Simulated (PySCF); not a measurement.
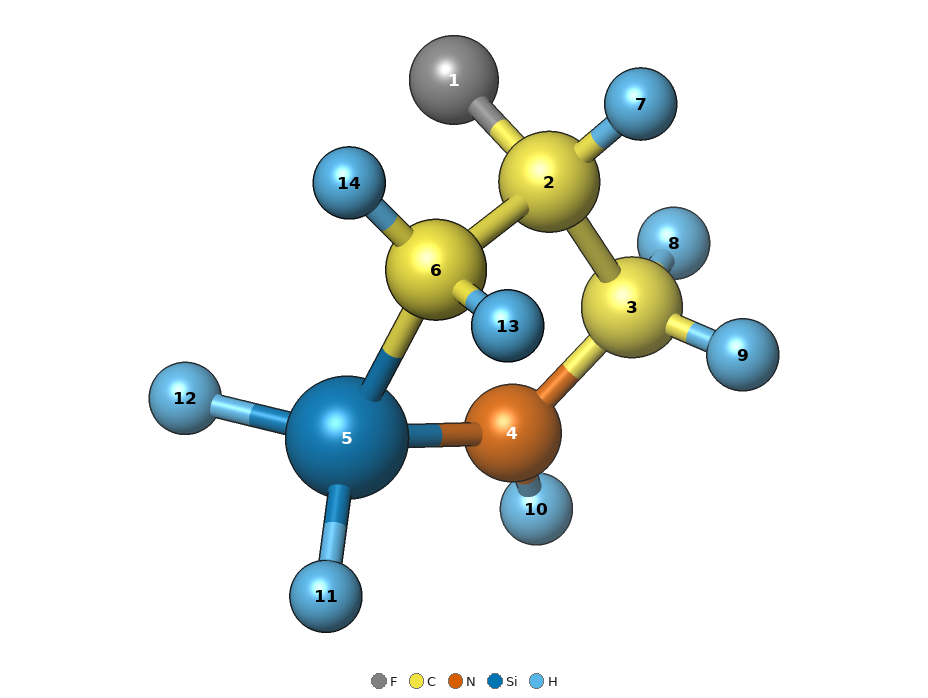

Numbered structure. The computed structure is the end point of a PBE0-D3(BJ)/def2-SVP optimisation. No frequency run is at hand to confirm it as a minimum.

What are the angles F1–C2–C6, F1–C2–H7, C2–C3–N4, C2–C3–H8, C2–C3–H9, C2–C6–Si5, C2–C6–H13, C3–N4–Si5, N4–C3–H8, N4–Si5–H12, Si5–N4–H10, Si5–C6–H14?

```csv
angle,degrees
F1–C2–C6,107.7
F1–C2–H7,107.1
C2–C3–N4,107.3
C2–C3–H8,107.8
C2–C3–H9,108.9
C2–C6–Si5,102.1
C2–C6–H13,110.3
C3–N4–Si5,114.7
N4–C3–H8,112.4
N4–Si5–H12,115.1
Si5–N4–H10,128.1
Si5–C6–H14,116.9
```

Time and hardware: the PBE0-D3(BJ)/def2-SVP geometry optimisation behind this (14 atoms in its input) took 44 s of wall time on one thread (processor not recorded).
